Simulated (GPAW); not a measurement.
# Eigenchannels: H₂ in line between two Zn chains

The transmission of H₂ in line between two Zn chains is taken apart here into eigenchannels, independent ways through the junction (PBE in GPAW, DZP basis). They are numbered by size at each energy, so that one number can stand for different waves at different energies. The atoms stand where they were built, without relaxation. Both spins are treated alike.

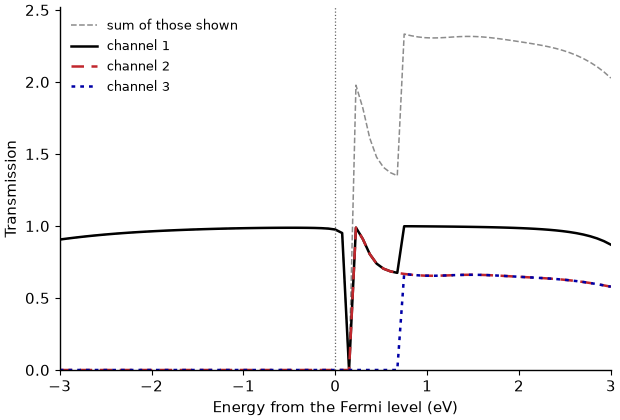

At the Fermi level channel 1, channel 2 and channel 3 pass 0.98, 0.00 and 0.00 of an electron wave for each spin; at low temperature practically all the current takes one of them. In this window channel 2 passes more than a tenth only from 0.23 eV on. The leads are straight, evenly spaced chains, which a free chain of such atoms needn't be.

Unless a measurement is named, the values are calculated.

Cost of the run (GPAW, transmission, PBE, LCAO, Zn6H, 14 atoms, k-mesh 1×1×3, basis dzp, transverse mesh 1×1): 45 s of wall time on 2 threads of Arm Neoverse V2, shared host.
